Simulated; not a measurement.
# GaH3C2: from a guess to a relaxed structure

The task: take a trial cell of GaH3C2 to zero force and stress.

Program: an electronic-structure code. Level of theory: DFT PBE, scalar-relativistic, plane waves, PAW. These are calculated values, not measurements.

**1. Starting point**

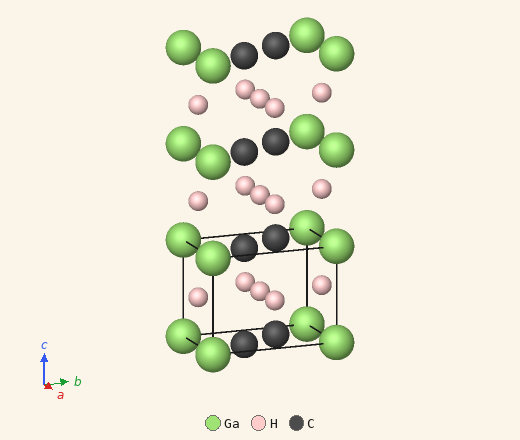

The starting structure, seen slightly off an axis (gallium green, hydrogen pink, carbon dark grey). 1×1×3 cells are drawn. Atoms on the faces are drawn again on the opposite ones.

Coordinates:

```cif
data_structure
_symmetry_space_group_name_H-M 'P6/mmm'
_symmetry_Int_Tables_number 191
_cell_length_a 4.9176
_cell_length_b 4.9176
_cell_length_c 2.9323
_cell_angle_alpha 90.000
_cell_angle_beta 90.000
_cell_angle_gamma 120.000
_cell_volume 61.41
loop_
_atom_site_label
_atom_site_type_symbol
_atom_site_symmetry_multiplicity
_atom_site_Wyckoff_symbol
_atom_site_fract_x
_atom_site_fract_y
_atom_site_fract_z
_atom_site_occupancy
Ga1 Ga 1 a 0.00000 0.00000 0.00000 1
H1 H 3 g 0.50000 0.00000 0.50000 1
C1 C 2 c 0.33333 0.66667 0.00000 1
```

Recipe of the guess: species swapped into a database cell of TbCo3B2 (P6/mmm, No. 191), with Ga on the Tb sites, H on the Co sites and C on the B sites. The dimensions are guesses.

**2. Probe: one point on a coarse mesh**

input.yaml reads:

```yaml
crystal:
  lattice:
    - [4.91762854, 0.0, 0.0]
    - [-2.45881427, 4.25879125, 0.0]
    - [0.0, 0.0, 2.93226264]
  atoms:
    - { symbol: Ga, position: [0.0, 0.0, 0.0] }
    - { symbol: H, position: [0.5, 0.0, 0.5] }
    - { symbol: H, position: [0.5, 0.5, 0.5] }
    - { symbol: H, position: [0.0, 0.5, 0.5] }
    - { symbol: C, position: [0.33333333, 0.66666667, 0.0] }
    - { symbol: C, position: [0.66666667, 0.33333333, 0.0] }
basis:
  ecutwfc: 420
kpoints:
  mp_grid: { grid: [6, 6, 6] }
hamiltonian:
  xc: pbe
scf:
  occupations: { method: gaussian, width: 0.1 }
  lower_state_search: "off"
output:
  forces: true
  stress: true
  eigenvalues: true
```

Launch:

```console
dft run input.yaml --threads 1 --pin off --max-ram 2048MiB --backend cpu --events-out ev --progress --plain --runs-dir out
```

Standard output (excerpt; [...] marks lines left out):

```text
[...]
SCF converged after 6 iterations
Free energy (F): -4319.066293 eV
[...]
E sigma→0 (E₀):  -4319.057235 eV
Entropy (-TS):   -0.018116 eV (-3.019 meV/atom)
Fermi energy:    4.311790 eV
[...]
--- Forces (eV/Å), atoms counted from 1 ---
  atom   1  Ga     0.00000000     0.00000000     0.00000000
  atom   2  H      0.00000000     0.00000000     0.00000000
  atom   3  H      0.00000000    -0.00000000     0.00000000
  atom   4  H      0.00000000     0.00000000     0.00000000
  atom   5  C      0.00000000    -0.00000000     0.00000000
  atom   6  C      0.00000000     0.00000000     0.00000000
[...]
--- Stress (GPa, compression-positive) ---
      -17.268112       0.000000       0.000000
       -0.000000     -17.268112       0.000000
        0.000000       0.000000     -24.234392
  P = ⅓ Tr σ = -19.5902 GPa (-195.902 kbar)
--- Band table (eV; the first three rows and the last of 28) ---
  k-point 0: bands = ["-10.5394", "-10.3753", "-10.3753", "-10.3306", "-10.3306", "-8.0179", "-4.1226", "-0.3150", "-0.3150", "-0.2425", "2.7123", "2.7123", "5.2567", "6.4316", "6.4616", "9.2367", "9.2367", "9.5431"]
[...]
```

Wall time 1.5 s (1 thread of Intel Xeon Platinum 8375C at 2.90GHz (Ice Lake), shared host); peak memory 0.39 GiB.

The probe gives pressure -19.6 GPa, largest force 0.00 eV/Å, gap on this mesh none (metal). A cheap, loose relaxation comes first.

**3. Spin check on a coarse mesh**

input.yaml, as its differences from that of step 2:

```diff
@@ -10,4 +10,4 @@
     - { symbol: H, position: [0.0, 0.5, 0.5] }
-    - { symbol: C, position: [0.33333333, 0.66666667, 0.0] }
-    - { symbol: C, position: [0.66666667, 0.33333333, 0.0] }
+    - { symbol: C, position: [0.33333333, 0.66666667, 0.0], spin: 1.0 }
+    - { symbol: C, position: [0.66666667, 0.33333333, 0.0], spin: 1.0 }
 basis:
@@ -25 +25,4 @@
   eigenvalues: true
+  populations: true
+magnetization:
+  spin_polarized: true
```

Launch:

```console
dft run input.yaml --threads 1 --pin off --max-ram 2048MiB --backend cpu --events-out ev --progress --plain --runs-dir out
```

Standard output (excerpt; [...] marks lines left out):

```text
[...]
SCF converged after 22 iterations
Magnetization: 0.0000 μB (12.0000 up, 12.0000 down)
Absolute magnetization: 0.0000 μB (∫|ρ↑−ρ↓|, with the PAW one-centre terms)
Spin contamination: 0.0000 ħ² per cell (⟨S²⟩ above its minimum at these occupations)
[...]
--- Löwdin populations: 6 sites ---
  site symbol       q [e]    m [muB]
     0     Ga     12.8056     0.0000
     1      H      0.8413    -0.0000
     2      H      0.8413    -0.0000
     3      H      0.8413    -0.0000
     4      C      4.3037     0.0000
     5      C      4.3037     0.0000
  spilling = 0.002621 (of n_electrons = 24.000000)
```

Wall time 7.2 s (1 thread of Intel Xeon Platinum 8375C at 2.90GHz (Ice Lake), shared host); peak memory 0.38 GiB.

Per atom:

```tsv
atom	Löwdin electrons
Ga1	12.81
H2	0.84
H3	0.84
H4	0.84
C5	4.30
C6	4.30
```

The same cell is solved with trial moments on C. The largest site moment that stays is 0.00 μB and the cell's total 0.00 μB. The workflow keeps spin only above 0.25 μB on a site, so the next run goes without spin.

(Continued in part 2 of 3.)
